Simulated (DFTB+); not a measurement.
**Run report: CH$_{7}$BGaNO, geometry relaxation (part 2 of 2)**

Continued. System: CH$_{7}$BGaNO. Method: GFN1-xTB, R-SCC, dispersion built in (DFTB+ 25.1). The geometry comes from this level: GFN2-xTB.

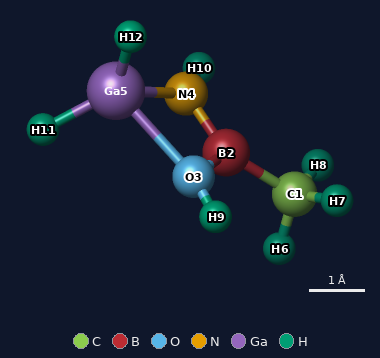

**Figure 1.** The geometry at step 6 of the log (ball-and-stick view, seen at a tilt; atoms are numbered from 1 in the order of the input).

### What the program printed, continued
```
 iSCC Total electronic   Diff electronic      SCC error
    1   -0.16775994E+02    0.00000000E+00    0.46820057E-03
    2   -0.16775994E+02   -0.35295483E-04    0.35853747E-03
    3   -0.16775994E+02   -0.82084881E-08    0.12047967E-03
    4   -0.16775994E+02   -0.34681236E-08    0.35760098E-04
    5   -0.16775994E+02   -0.36521186E-09    0.24207291E-05

Total Energy:                      -16.6223387279 H         -452.3169 eV
Extrapolated to 0K:                -16.6223387279 H         -452.3169 eV
Total Mermin free energy:          -16.6223387279 H         -452.3169 eV
Force related energy:              -16.6223387279 H         -452.3169 eV

Maximal force component:             0.143238E-02
Averaged force norm:                 0.110751E-02

--------------------------------------------------------------------------------

***  Geometry step: 10

 iSCC Total electronic   Diff electronic      SCC error
    1   -0.16775915E+02    0.00000000E+00    0.25252843E-02
    2   -0.16775915E+02    0.78762884E-04    0.18948968E-02
    3   -0.16775916E+02   -0.62473002E-06    0.58534065E-03
    4   -0.16775916E+02   -0.28123669E-06    0.21876957E-03
    5   -0.16775916E+02   -0.20923643E-07    0.52185842E-04
    6   -0.16775916E+02   -0.26227198E-08    0.93630334E-05

Total Energy:                      -16.6223825773 H         -452.3180 eV
Extrapolated to 0K:                -16.6223825773 H         -452.3180 eV
Total Mermin free energy:          -16.6223825773 H         -452.3180 eV
Force related energy:              -16.6223825773 H         -452.3180 eV

Maximal force component:             0.107148E-02
Averaged force norm:                 0.752033E-03

--------------------------------------------------------------------------------

***  Geometry step: 11

 iSCC Total electronic   Diff electronic      SCC error
    1   -0.16775908E+02    0.00000000E+00    0.18617962E-02
    2   -0.16775908E+02    0.82140630E-05    0.14007579E-02
    3   -0.16775908E+02   -0.39107035E-06    0.48912115E-03
    4   -0.16775908E+02   -0.16716096E-06    0.17237671E-03
    5   -0.16775908E+02   -0.11330272E-07    0.43842740E-04
    6   -0.16775908E+02   -0.22289903E-08    0.81474083E-05

Total Energy:                      -16.6224192740 H         -452.3190 eV
Extrapolated to 0K:                -16.6224192740 H         -452.3190 eV
Total Mermin free energy:          -16.6224192740 H         -452.3190 eV
Force related energy:              -16.6224192740 H         -452.3190 eV

Maximal force component:             0.686551E-03
Averaged force norm:                 0.557498E-03

Geometry converged

--------------------------------------------------------------------------------
--------------------------------------------------------------------------------
Pre-SCC initialisation                 +       0.03 ( 16.1%)       0.03 (  9.5%)
SCC                                    +       0.09 ( 51.0%)       0.20 ( 71.1%)
Post-SCC processing                    +       0.05 ( 32.2%)       0.05 ( 19.0%)
--------------------------------------------------------------------------------
Missing                                +       0.00 (  0.7%)       0.00 (  0.4%)
Total                                  =       0.17 (100.0%)       0.28 (100.0%)
--------------------------------------------------------------------------------
```

### Trajectory as extended XYZ (Å, eV, eV/Å), 12 frames, from step=0 to step=11
```
12
Properties=species:S:1:pos:R:3 step=0 energy=-452.27968
C    -1.3647   -0.6175    1.1786
B    -0.2631   -0.0441    0.1940
O     0.7766   -0.8880   -0.3204
N    -0.0629    1.2286   -0.3185
Ga    1.4985    0.8055   -1.3264
H    -0.9269   -0.8642    2.1441
H    -1.8117   -1.5302    0.7899
H    -2.1665    0.0911    1.3589
H     0.7610   -1.8111   -0.0585
H    -0.6666    2.0047   -0.0980
H     2.8849    1.1074   -0.7016
H     1.3413    0.5178   -2.8420
12
Properties=species:S:1:pos:R:3 step=1 energy=-452.24707
C    -1.3665   -0.6169    1.1795
B    -0.2565   -0.0476    0.1902
O     0.7740   -0.8798   -0.3207
N    -0.0602    1.2249   -0.3195
Ga    1.4916    0.8037   -1.3208
H    -0.9278   -0.8640    2.1434
H    -1.8118   -1.5293    0.7907
H    -2.1660    0.0892    1.3594
H     0.7606   -1.8119   -0.0580
H    -0.6657    2.0058   -0.0989
H     2.8864    1.1078   -0.7018
H     1.3418    0.5180   -2.8435
12
Properties=species:S:1:pos:R:3 step=2 energy=-452.29053
C    -1.3624   -0.6178    1.1773
B    -0.2682   -0.0426    0.1973
O     0.7793   -0.8965   -0.3201
N    -0.0656    1.2328   -0.3177
Ga    1.5019    0.8062   -1.3290
H    -0.9266   -0.8643    2.1446
H    -1.8119   -1.5307    0.7896
H    -2.1673    0.0923    1.3588
H     0.7612   -1.8071   -0.0597
H    -0.6657    2.0028   -0.0981
H     2.8841    1.1071   -0.7018
H     1.3412    0.5179   -2.8410
12
Properties=species:S:1:pos:R:3 step=3 energy=-452.30673
C    -1.3620   -0.6186    1.1774
B    -0.2762   -0.0349    0.2009
O     0.7815   -0.8991   -0.3212
N    -0.0671    1.2323   -0.3165
Ga    1.5141    0.8096   -1.3388
H    -0.9247   -0.8648    2.1456
H    -1.8115   -1.5323    0.7878
H    -2.1672    0.0949    1.3575
H     0.7619   -1.8153   -0.0578
H    -0.6706    2.0045   -0.0951
H     2.8815    1.1063   -0.7013
H     1.3401    0.5174   -2.8385
12
Properties=species:S:1:pos:R:3 step=4 energy=-452.30728
C    -1.3633   -0.6186    1.1783
B    -0.2743   -0.0362    0.1999
O     0.7800   -0.8991   -0.3201
N    -0.0669    1.2338   -0.3170
Ga    1.5140    0.8098   -1.3388
H    -0.9245   -0.8648    2.1454
H    -1.8112   -1.5322    0.7876
H    -2.1667    0.0947    1.3573
H     0.7621   -1.8151   -0.0579
H    -0.6709    2.0042   -0.0948
H     2.8821    1.1064   -0.7008
H     1.3397    0.5171   -2.8391
12
Properties=species:S:1:pos:R:3 step=5 energy=-452.31232
C    -1.3657   -0.6190    1.1803
B    -0.2778   -0.0325    0.2014
O     0.7798   -0.9012   -0.3197
N    -0.0684    1.2363   -0.3166
Ga    1.5237    0.8124   -1.3465
H    -0.9228   -0.8652    2.1458
H    -1.8104   -1.5333    0.7861
H    -2.1656    0.0960    1.3558
H     0.7628   -1.8211   -0.0568
H    -0.6746    2.0049   -0.0923
H     2.8804    1.1059   -0.7000
H     1.3386    0.5166   -2.8376
12
Properties=species:S:1:pos:R:3 step=6 energy=-452.31498
C    -1.3661   -0.6196    1.1810
B    -0.2760   -0.0325    0.2001
O     0.7760   -0.9038   -0.3166
N    -0.0663    1.2374   -0.3184
Ga    1.5259    0.8151   -1.3488
H    -0.9216   -0.8654    2.1459
H    -1.8094   -1.5336    0.7849
H    -2.1660    0.0978    1.3553
H     0.7632   -1.8223   -0.0566
H    -0.6786    2.0055   -0.0895
H     2.8824    1.1063   -0.6973
H     1.3367    0.5152   -2.8400
12
Properties=species:S:1:pos:R:3 step=7 energy=-452.31567
C    -1.3650   -0.6191    1.1802
B    -0.2755   -0.0327    0.1998
O     0.7749   -0.9036   -0.3160
N    -0.0657    1.2377   -0.3189
Ga    1.5250    0.8163   -1.3485
H    -0.9214   -0.8656    2.1459
H    -1.8090   -1.5336    0.7846
H    -2.1665    0.0984    1.3553
H     0.7630   -1.8233   -0.0561
H    -0.6794    2.0044   -0.0887
H     2.8838    1.1065   -0.6958
H     1.3358    0.5144   -2.8418
12
Properties=species:S:1:pos:R:3 step=8 energy=-452.31667
C    -1.3649   -0.6189    1.1801
B    -0.2759   -0.0320    0.1999
O     0.7738   -0.9048   -0.3151
N    -0.0656    1.2390   -0.3193
Ga    1.5269    0.8180   -1.3503
H    -0.9207   -0.8657    2.1460
H    -1.8084   -1.5338    0.7838
H    -2.1666    0.0993    1.3550
H     0.7630   -1.8250   -0.0555
H    -0.6810    2.0037   -0.0874
H     2.8845    1.1066   -0.6946
H     1.3349    0.5137   -2.8427
12
Properties=species:S:1:pos:R:3 step=9 energy=-452.31688
C    -1.3650   -0.6187    1.1802
B    -0.2757   -0.0320    0.1998
O     0.7734   -0.9051   -0.3148
N    -0.0657    1.2392   -0.3192
Ga    1.5273    0.8184   -1.3507
H    -0.9206   -0.8658    2.1459
H    -1.8083   -1.5338    0.7837
H    -2.1666    0.0994    1.3549
H     0.7630   -1.8251   -0.0555
H    -0.6813    2.0035   -0.0871
H     2.8849    1.1067   -0.6940
H     1.3345    0.5134   -2.8432
12
Properties=species:S:1:pos:R:3 step=10 energy=-452.31807
C    -1.3649   -0.6177    1.1799
B    -0.2762   -0.0308    0.1999
O     0.7723   -0.9068   -0.3139
N    -0.0663    1.2397   -0.3189
Ga    1.5300    0.8213   -1.3534
H    -0.9199   -0.8658    2.1454
H    -1.8071   -1.5333    0.7828
H    -2.1662    0.1000    1.3544
H     0.7625   -1.8271   -0.0545
H    -0.6833    2.0018   -0.0851
H     2.8866    1.1069   -0.6912
H     1.3325    0.5118   -2.8454
12
Properties=species:S:1:pos:R:3 step=11 energy=-452.31907
C    -1.3644   -0.6165    1.1794
B    -0.2759   -0.0303    0.1998
O     0.7716   -0.9085   -0.3136
N    -0.0656    1.2400   -0.3193
Ga    1.5315    0.8253   -1.3557
H    -0.9192   -0.8654    2.1441
H    -1.8051   -1.5319    0.7815
H    -2.1659    0.1009    1.3539
H     0.7610   -1.8289   -0.0526
H    -0.6857    1.9985   -0.0824
H     2.8874    1.1068   -0.6883
H     1.3302    0.5100   -2.8468
```

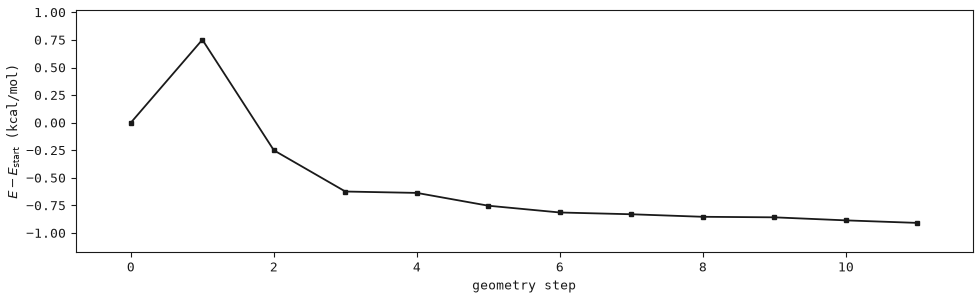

**Figure 2.** Progress of the relaxation, step by step (steps are counted from 0).

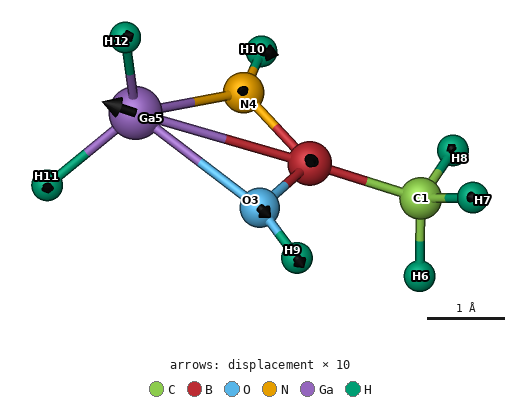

**Figure 3.** The starting structure with the displacements as black arrows, magnified 10 times (ball-and-stick view, seen at a tilt). The two geometries are laid on each other by the best rigid fit. The largest move after the best rigid fit is that of Ga5, 0.048 Å. Largest moves by element: Ga 0.048 Å, H 0.025 Å, O 0.022 Å, B 0.020 Å, N 0.012 Å, C 0.001 Å. Distances before and after: O3–Ga5 2.098 → 2.161 Å, B2–Ga5 2.477 → 2.533 Å, N4–Ga5 1.906 → 1.949 Å, B2–O3 1.434 → 1.460 Å. Among the angles that change: H11–Ga5–H12 121.4° → 125.0°, B2–N4–H10 122.7° → 120.5°, B2–Ga5–H12 117.7° → 115.6°. After 11 geometry steps the energy has fallen by 0.91 kcal/mol. (Atoms are counted from 1 in the order of the input.)

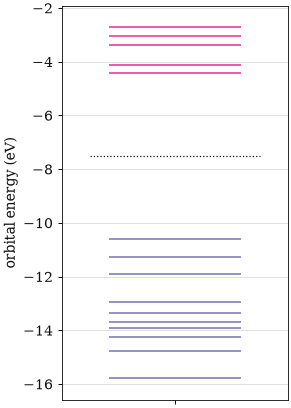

**Figure 4.** Orbital energies near the frontier; the dotted line parts filled from empty levels, and levels within 0.02 eV of each other stand side by side. Highest filled −10.61 eV, lowest empty −4.44 eV, 6.17 eV apart.

This output came from the following input.

### The input (dftb_in.hsd)
```
Geometry = xyzFormat {
  <<< "input.xyz"
}

Driver = gDIIS {
  MovedAtoms = 1:-1
  MaxForceComponent = 0.001
  MaxSteps = 100
  AppendGeometries = Yes
}

Hamiltonian = xTB {
  Method = "GFN1-xTB"
}

Analysis = {
  PrintForces = Yes
}

Options = {
  WriteResultsTag = Yes
}

ParserOptions = {
  ParserVersion = 14
}
```

### File input.xyz
```
12

C     -1.364670    -0.617460     1.178580
B     -0.263060    -0.044110     0.194010
O      0.776580    -0.888020    -0.320430
N     -0.062890     1.228610    -0.318530
Ga     1.498530     0.805540    -1.326370
H     -0.926880    -0.864220     2.144080
H     -1.811740    -1.530230     0.789850
H     -2.166520     0.091090     1.358880
H      0.761020    -1.811050    -0.058460
H     -0.666600     2.004670    -0.097980
H      2.884950     1.107360    -0.701630
H      1.341280     0.517810    -2.842000
```

Launch command:
```bash
dftb+ > output.log
```

### Results in brief

| quantity | value |
| --- | --- |
| outcome | converged |
| Mermin free energy | −16.622419 hartree |
| basis functions | 39 |
| largest force | 0.046 eV/Å |
| HOMO | −10.61 eV |
| LUMO | −4.44 eV |
| dipole moment | 2.56 D |
| hardware | 1 thread of Intel Xeon (Sapphire Rapids), 192 GiB of memory available, shared host |
| peak memory | 0.072 GiB |

### Notes

Settings noted for this run: optimiser.

The DFTB+ run behind this (12 atoms in its input) took 0.32 s of wall time on one thread of Intel Xeon Platinum 8488C (Sapphire Rapids). The machine was shared, so the time is rough.
